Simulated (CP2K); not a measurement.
# The N K edge of maleimide in the gas phase

The N K edge of one free molecule of maleimide (C₄H₃NO₂), computed by linear-response time-dependent DFT in CP2K (PBE with 45 % exact exchange, aug-cc-pVDZ basis) at a relaxed geometry; the core level is corrected by the GW2X method. Each line is drawn as a Gaussian of 0.4 eV full width. The dashed line marks the ionisation threshold.

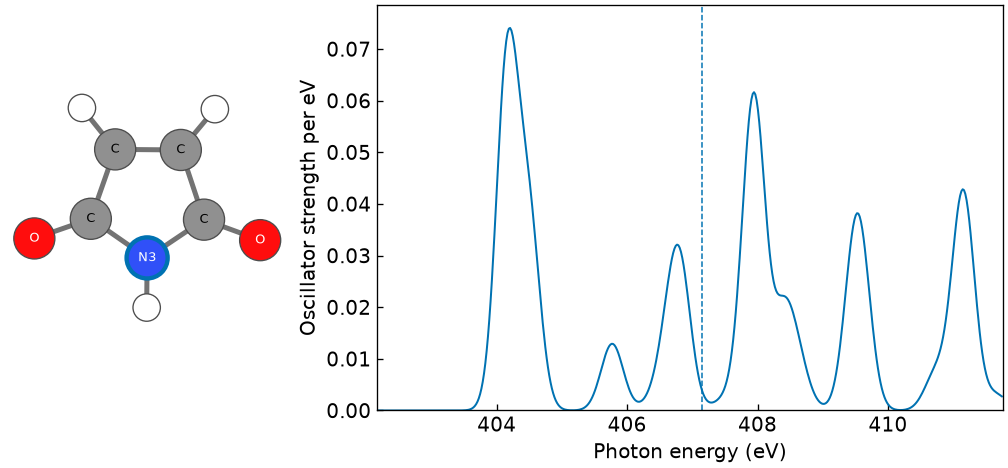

The first maximum lies at 404.2 eV, 3.0 eV below the threshold at 407.2 eV. N 1s lines computed in this way usually lie within about 1 eV of measured ones; vibrations are left out. Lines above the threshold stand for a continuum and depend on the basis set.

Cost of the run (CP2K, core-level spectrum, PBEh(45%), all-electron, C4H3NO2, 10 atoms, basis aug-cc-pVDZ): 22 s of wall time on 2 threads of Arm Neoverse V2, shared host.
